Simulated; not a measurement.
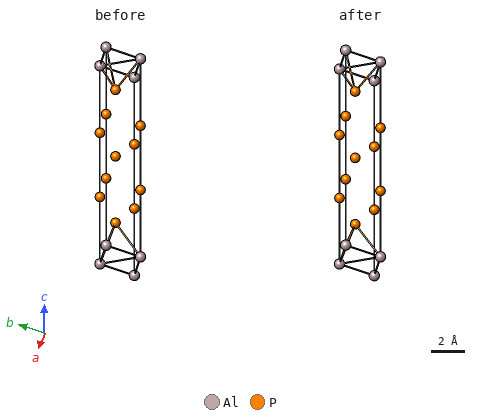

The structure of solid AlP5 (a generated structure, set up in P-6m2) (coarse preliminary run) before (left) and after (right) a relaxation, at one scale.

Style: ball-and-stick. Shown: the cell of the calculation, from a free direction.

Theory: DFT PBE, scalar-relativistic, plane waves, PAW.

Input file:
```yaml
crystal:
  lattice:
    - [2.7286101069, 0.0, 0.0]
    - [-1.3643050534, 2.3630456696, 0.0]
    - [0.0, 0.0, 13.6866963153]
  atoms:
    - { symbol: Al, position: [0.0, 0.0, 0.0] }
    - { symbol: P, position: [0.3333333333, 0.6666666667, 0.835527174] }
    - { symbol: P, position: [0.0, 0.0, 0.6621286438] }
    - { symbol: P, position: [0.3333333333, 0.6666666667, 0.5] }
    - { symbol: P, position: [0.0, 0.0, 0.3378713562] }
    - { symbol: P, position: [0.3333333333, 0.6666666667, 0.164472826] }
basis:
  ecutwfc: 420
kpoints:
  mp_grid: { grid: [6, 6, 2] }
hamiltonian:
  xc: pbe
scf:
  occupations: { method: gaussian, width: 0.1 }
  lower_state_search: "off"
output:
  forces: true
  stress: true
  eigenvalues: true
relax:
  adjacent_minimum: "off"
  f_tol: 0.04
  max_steps: 70
  cell: { stress_tol: 0.4 }
```

Launched with:
```bash
dft run input.yaml --threads 1 --pin off --max-ram 2560MiB --backend cpu --events-out ev --progress --plain --runs-dir out
```

Q: What changed between the two?

A: The largest moves relative to the cell, 0.066 Å, are those of P2 and P6. P2 goes along +c. Al stays in place. The volume changes by +0.5 %, with a = b 2.729 → 2.758 Å (+1.1 %), c 13.687 → 13.470 Å (−1.6 %). Near-neighbour distances that change, for instance: Al1–P2 2.748 → 2.675 Å, Al1–Al1 2.729 → 2.758 Å. Bond angles that change, for instance: Al1–P2–Al1 59.5° → 62.1°. The space group stays P-6m2 (No. 187). The energy falls by 5.5 meV per atom in 6 accepted moves (9 points after the start). Largest force component: 0.021 eV/Å at the start, 0.022 eV/Å at the end. Pressure: 0.49 GPa at the start and 0.06 GPa at the end. The line search rejected the trial steps at points 2, 3 of the run, counted from 0. At 1 point the geometry stayed and the basis and grid were re-selected for the new cell (energy shift of less than 0.05 meV per atom at most each time). Cost: 69 s on 1 thread of Intel(R) Xeon(R) Processor @ 2.50GHz (Skylake/Cascade Lake) (shared host), peak memory 0.34 GiB.

Limits of the set-up: the k-point mesh may be coarse for a cell with partly filled bands.
